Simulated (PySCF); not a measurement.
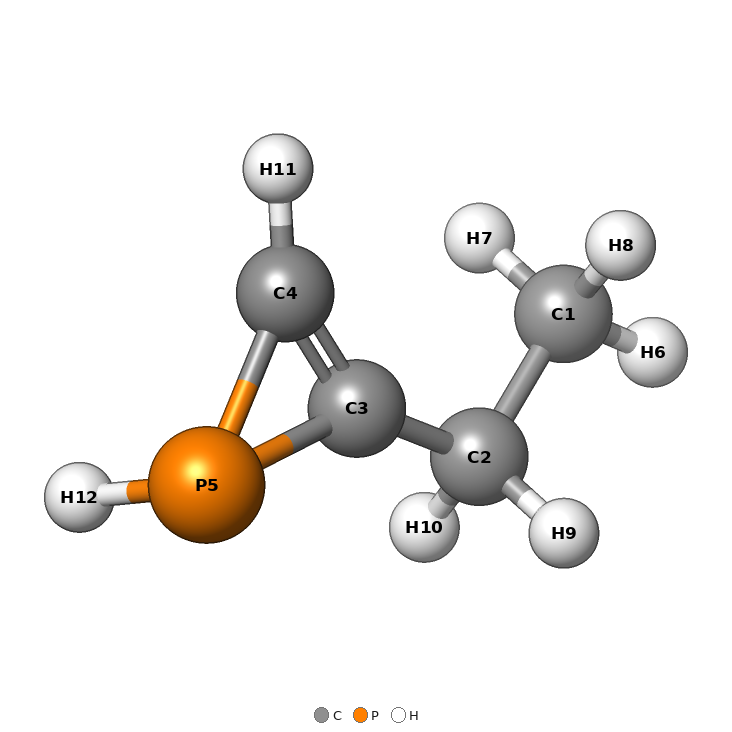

The geometry was computed by an optimisation with GFN2-xTB. No frequency run is at hand to confirm it as a minimum. Method: B3LYP/pcJ-1 indirect spin-spin coupling, non-relativistic, gas phase (PySCF 2.14.0). Isotopes: 13C, 1H, 31P.

Give the spin–spin coupling constants of these pairs, with the number of bonds between them: C3/P5, C4/P5, C2/P5, P5/H9, P5/H10.

```
   pair  bonds apart  J (Hz)
 C3, P5            1   −52.1
 C4, P5            1   −50.1
 C2, P5            2     7.3
 P5, H9            3    −2.1
P5, H10            3     4.2
```

The geometry is semi-empirical. Around P such bond lengths and angles can be off by a tenth of an ångström or more and by several degrees, and values that hang on the shape move with them.

Time and hardware: the B3LYP/pcJ-1 indirect spin-spin coupling run behind this (12 atoms in its input) took 23 s (wall time) on one thread (processor not recorded).
